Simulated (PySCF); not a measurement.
# C2H6O2Si (Si(OAc)H3): what the fields show

The calculation's input:

```
{"job": {"kind": "nmr", "xc": "PBE0", "basis": "pcSseg-1"}, "charge": 0, "multiplicity": 1}
Si    -0.319987    -0.628780    -1.872066
O     -0.326514    -0.610652    -0.153725
C      0.252608     0.445344     0.434052
C      0.206628     0.378063     1.928612
O      0.748880     1.332738    -0.214033
H      0.666637     1.274076     2.358856
H      0.736303    -0.523146     2.271005
H     -0.836919     0.283959     2.262351
H      1.073645    -0.660968    -2.388125
H     -1.085152     0.527251    -2.408597
H     -1.018078    -1.903374    -2.187431
```

Launched as:

```sh
OMP_NUM_THREADS=1 python probes_run.py task.json out
```

Geometry: PBE0-D3(BJ)/def2-SVP.

The calculation used PBE0/pcSseg-1, SCF density, gas phase, non-relativistic in PySCF.

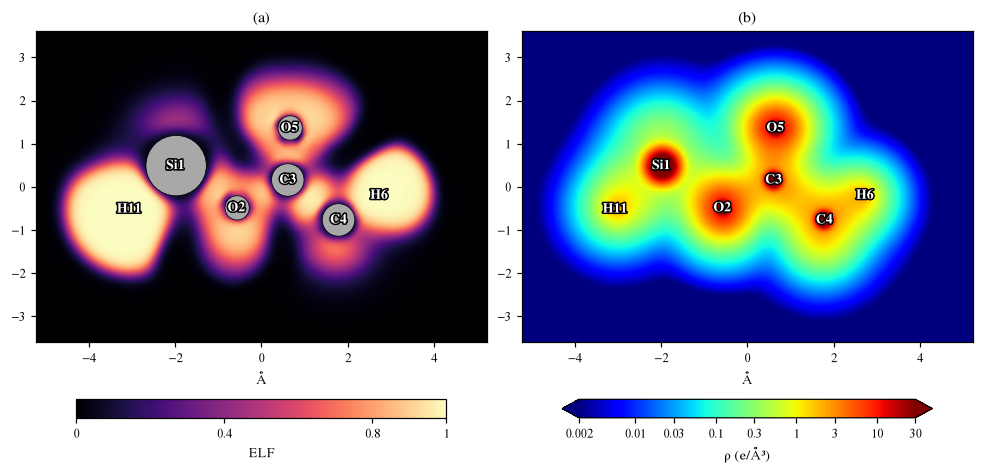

Figure 1. (a) ELF; (b) electron density on the plane of atoms O2, C3 and C4. Grey discs cover the atomic cores in the ELF map.

Read the bonding off the picture.

Answer. The plane passes through Si, O, C and H nuclei.
C–O (1.21 Å): the density is about 3.3 e/Å³ at the midpoint; the ELF peaks at about 0.85 between the atoms (a short, multiple covalent bond).
C–C (1.50 Å): the density is about 1.8 e/Å³ at the midpoint; the ELF peaks at about 0.95 between the atoms, as expected for localised, covalent bonding.
Si–O (1.72 Å): the density is about 0.98 e/Å³ at the midpoint; the ELF peaks at about 0.90 between the atoms; a shared but strongly polarised pair.
C–H (1.10 Å): the density is about 2 e/Å³ at the midpoint; the ELF climbs to about 1 towards the hydrogen, as it does in any bond to H (a covalent bond by its length).
C–O (1.34 Å): ρ is about 2.4 e/Å³ halfway; the ELF peaks at about 0.85 between the atoms: a shared but strongly polarised pair.
The ELF also peaks beside O2 and O5, away from the bonds: lone-pair regions.

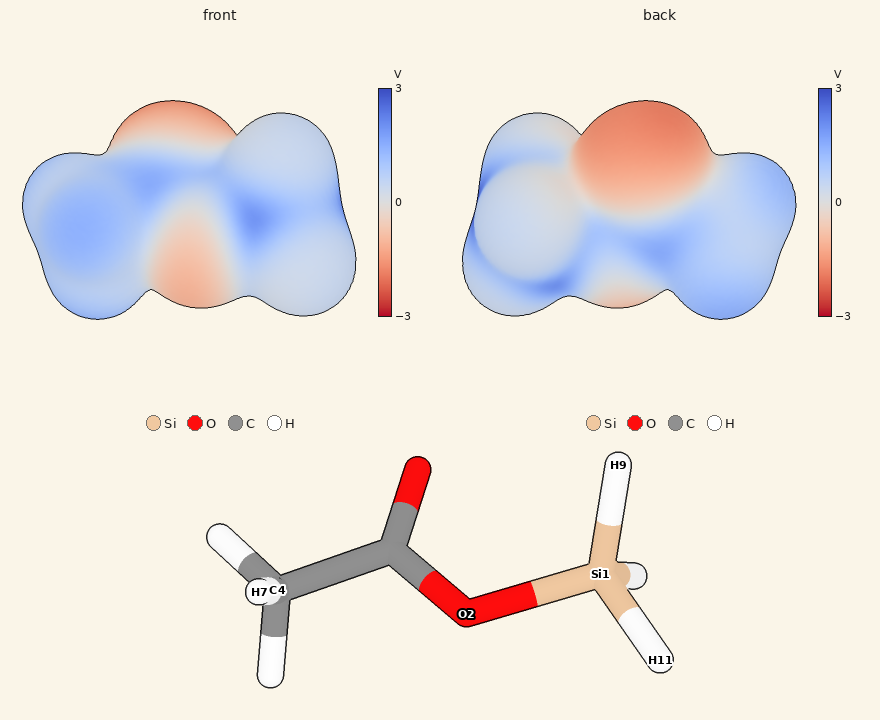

Figure 2. The electrostatic potential painted on the density surface at 0.004 e/bohr³, seen from the front and from behind; red is negative and blue positive. The bare structure is drawn below in the same view.

Describe the electrostatic potential map.

Answer. The most negative region (about −1.8 V, or −42 kcal/mol for a unit charge) lies over O5, the most positive (about +2.5 V, or +58 kcal/mol for a unit charge) over Si1. O5 is a likely acceptor of a hydrogen bond.

What dipole moment does the calculation give?

Answer. Its dipole moment is 1.69 D.

Time and hardware: the PBE0/pcSseg-1 NMR shielding run behind this (11 atoms in its input) took 21 s of wall time on one thread of AMD EPYC, with a peak memory of 0.67 GiB. The host was shared, so the time is rough.
